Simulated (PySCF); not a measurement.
**C₄H₁₁NSi (SMILES C=CCCN[SiH3]): density, localisation and related maps**

Input

```
{"job": {"kind": "nmr", "xc": "PBE0", "basis": "pcSseg-1"}, "charge": 0, "multiplicity": 1}
C      2.004818    -0.118136    -1.201270
C      1.837471    -0.143901     0.107917
C      0.735847    -0.872636     0.805748
C     -0.268884     0.121494     1.417533
N     -0.945763     0.925230     0.432732
Si    -2.289656     0.357450    -0.476503
H      2.799869     0.439837    -1.666601
H      1.355178    -0.665458    -1.864645
H      2.500347     0.420234     0.753076
H      1.148358    -1.489489     1.607699
H      0.204528    -1.516558     0.103051
H     -1.027634    -0.432165     1.974250
H      0.257010     0.781611     2.117874
H     -0.293700     1.529571    -0.047086
H     -2.030736    -0.746796    -1.418116
H     -3.259621    -0.110139     0.514183
H     -2.734430     1.531882    -1.221367
```

Launched as:

```sh
OMP_NUM_THREADS=1 python probes_run.py task.json out
```

Geometry: GFN2-xTB.

The calculation used PBE0/pcSseg-1, SCF density, gas phase, non-relativistic (PySCF 2.14.0).

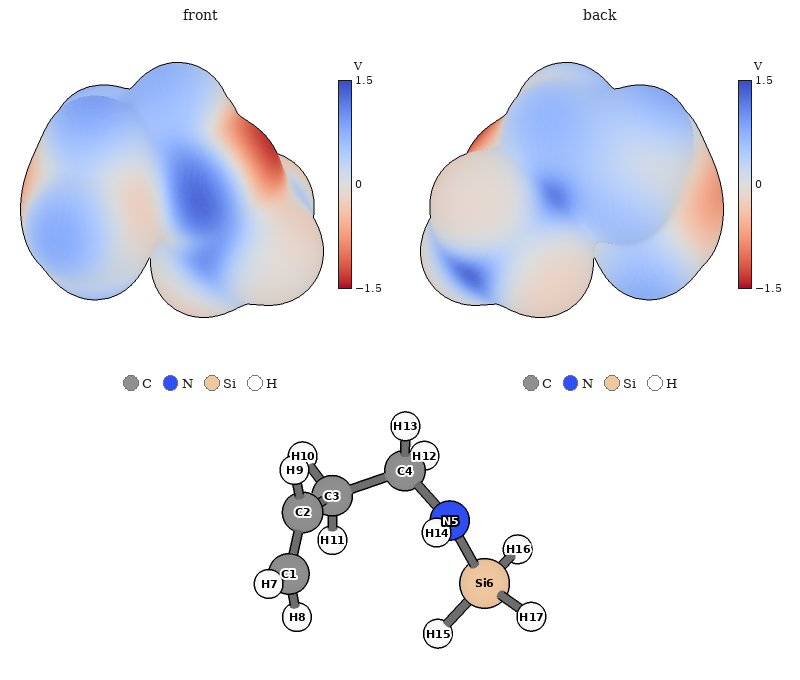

Figure 1. The electrostatic potential painted on the density surface at 0.002 e/bohr³, seen from the front and from behind; red is negative and blue positive. The bare structure is drawn below in the same view.

Q: Describe the electrostatic potential map.

A: The most negative region (about −1.3 V, or −30 kcal/mol for a unit charge) lies over N5, the most positive (about +1.2 V, or +28 kcal/mol for a unit charge) over Si6 and H14. N5 is a likely acceptor of a hydrogen bond.

Q: What dipole moment does the calculation give?

A: Its dipole moment is 0.97 D.

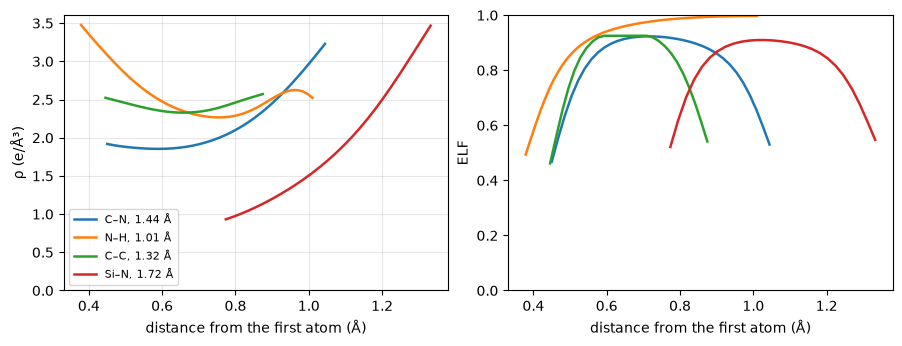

Figure 2. Total electron density and ELF along straight lines between neighbouring atoms. The curves leave out the atomic cores.

Q: Compare the contacts.

A: C–N (1.44 Å): ρ at the midpoint is about 1.9 e/Å³; the ELF peaks at about 0.90 between the atoms (a shared electron pair).
N–H (1.01 Å): ρ at the midpoint is about 2.8 e/Å³; the ELF climbs to about 1 towards the hydrogen, as it does in any bond to H (a covalent bond by its length).
C–C (1.32 Å): the density is about 2.3 e/Å³ at the midpoint; the ELF peaks at about 0.95 between the atoms: a short, multiple covalent bond.
Si–N (1.72 Å): ρ is about 1.1 e/Å³ halfway; the ELF peaks at about 0.90 between the atoms (a polar covalent bond).

Timing: the PBE0/pcSseg-1 NMR shielding run behind this (17 atoms in its input) needed 30 s (wall time) on one thread of Arm Neoverse V1, with a peak memory of 0.75 GiB. The host was shared with other jobs.
